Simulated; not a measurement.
# Structure: Hf₂CF₂ MXene monolayer

Hf₂CF₂ MXene monolayer; a = 3.256 Å in the plane. Cell and atoms were relaxed with PBE with D3(BJ) dispersion.

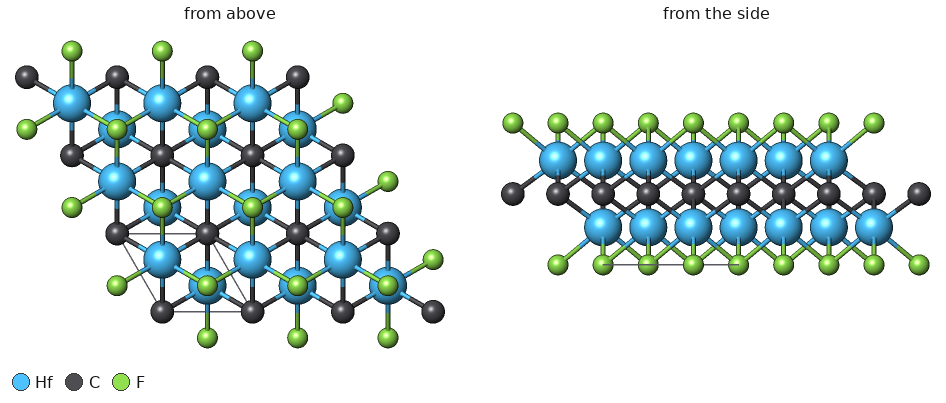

From bottom to top the planes hold F, Hf, C, Hf, F, and the layer measures 5.11 Å from the lowest to the highest nuclei. Each Hf has three C and three F neighbours, 2.23–2.32 Å away, at the corners of an octahedron. Seen from above, the upper and lower neighbours of Hf show at different places, turned by about 60°, which tells the octahedron from a prism.

The run (cell relaxation, PBE-D3(BJ), Hf2CF2, 5 atoms, k-mesh 12×12×1, cutoff 420 eV) took 1.8 min on 2 threads of Arm Neoverse V1, shared host.
